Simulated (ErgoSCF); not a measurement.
# SnH2Cl (SMILES [Cl][SnH2]): a first try and a second

Wanted: a single-point energy of SnH2Cl, UB3PW91(Ergo)/STO-3G.

The calculation is run with ErgoSCF 3.8.

5 further runs of the same task are left out: 1 that didn't finish, 4 set aside as unsound or not needed.

**1. The structure to begin with**

The species is SnH2Cl (4 atoms), meant as a doublet with charge 0. SMILES: `[Cl][SnH2]`. The shape is that of a PBE0-D4/def2-TZVP optimisation.

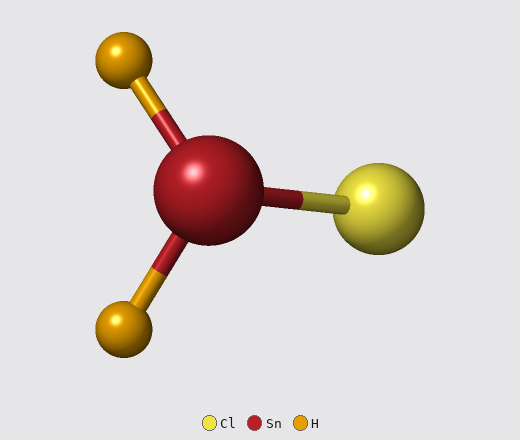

Viewed from a chosen angle; chlorine yellow, tin red, hydrogen amber.

**2. The input as first written**

The input, geom.xyz:

```xyz
4
ClH2Sn
Cl    -1.882600     0.398400    -0.585000
Sn     0.380000    -0.179600    -0.397100
H      0.412500    -1.500000     0.709600
H      1.145500     1.221000     0.252100
```

The input, run.inp:

```
set_nthreads("env")
molecule "geom.xyz"
basis = "STO-3G"
XC.radint = 0.01
scf.output_mulliken_pop = 1
XC.angint = 3
XC.type = "LMG"
tmpdir = "."
scf.max_number_of_iterations = 72
XC.angmin = 3
spin_polarization = 1
run "B3PW91"
```

The basis set STO-3G is read from a file made from the Basis Set Exchange's data (not shown).

Command:

```sh
$ ergo < run.inp
```

The log of the run:

```text
[...]
INDF Weighted mixed functional:
[...]
INSC Energy   1 =      -6645.28967111455
[...]
INDE PURIFICATION CONVERGED after 37 iterations
[...]
INDE PURIFICATION CONVERGED after 41 iterations
[...]
INDE PURIFICATION CONVERGED after 29 iterations
[...]
INDE E(LUMO) - E(HOMO) <=          0.21718100697 =          5.90979629415 eV
[...]
INSC Energy  12 =      -6421.68506152282  ( diff     -0.000000000018190 )
[...]
RESC CONVERGED after  12 iterations.
RESC FINAL ENERGY:      -6421.68506152282
RESC FINAL <S2> =          0.75118781605
[...]
INSC SCF: dipole_moment_x [atomic units] =       1.27284279
INSC SCF: dipole_moment_y [atomic units] =      -0.35715743
INSC SCF: dipole_moment_z [atomic units] =      -0.08537578
[...]
```

Wall time 5.4 s (1 thread of Intel Xeon 6975P-C (Granite Rapids), shared host); peak memory 0.26 GiB.

**3. Reading the log**

The program ended normally, but the settings are unsound, so its numbers aren't properties of the molecule.

What is wrong: the grid is far too coarse. The sound input differs in these keys, not all of which need be the cause: radint 5e-09 in place of 0.01; angular grid order 29 in place of 3.

**4. The mended input**

The input, mol.xyz:

```xyz
4
ClH2Sn
Cl    -1.882600     0.398400    -0.585000
Sn     0.380000    -0.179600    -0.397100
H      0.412500    -1.500000     0.709600
H      1.145500     1.221000     0.252100
```

The input, run.inp:

```
# ClH2Sn, B3PW91
set_nthreads(1)
XC.type = "LMG"
scf.output_mulliken_pop = 1
tmpdir = "."
spin_polarization = 1
scf.max_number_of_iterations = 80
basis = "STO-3G"
molecule "mol.xyz"
run "B3PW91"
```

The basis set STO-3G is read from a file made from the Basis Set Exchange's data (not shown).

Command:

```sh
$ ergo < run.inp
```

The log of the run:

```text
[...]
INDF Weighted mixed functional:
[...]
INSC Energy   1 =      -6645.32525361366
[...]
INDE PURIFICATION CONVERGED after 37 iterations
[...]
INDE PURIFICATION CONVERGED after 45 iterations
[...]
INDE PURIFICATION CONVERGED after 29 iterations
[...]
INDE E(LUMO) - E(HOMO) <=          0.22842483455 =          6.21575643081 eV
[...]
INSC Energy  11 =      -6421.83197980706  ( diff     -0.000000000075488 )
[...]
RESC CONVERGED after  11 iterations.
RESC FINAL ENERGY:      -6421.83197980706
RESC FINAL <S2> =          0.75136872770
[...]
INSC SCF: dipole_moment_x [atomic units] =       1.25704951
INSC SCF: dipole_moment_y [atomic units] =      -0.35610191
INSC SCF: dipole_moment_z [atomic units] =      -0.10358908
[...]
```

Wall time 6.3 s (1 thread of Intel Xeon 6975P-C (Granite Rapids), shared host); peak memory 0.26 GiB.

**5. Results**

Level: UB3PW91(Ergo)/STO-3G.

| quantity | value |
| --- | --- |
| total energy | -6421.83198 Eh |
| dipole moment | 3.33 D |
| ⟨S²⟩ | 0.751 |

The first attempt's energy was +3.998 eV off this one. Relativity is left out although the molecule holds a heavy atom.
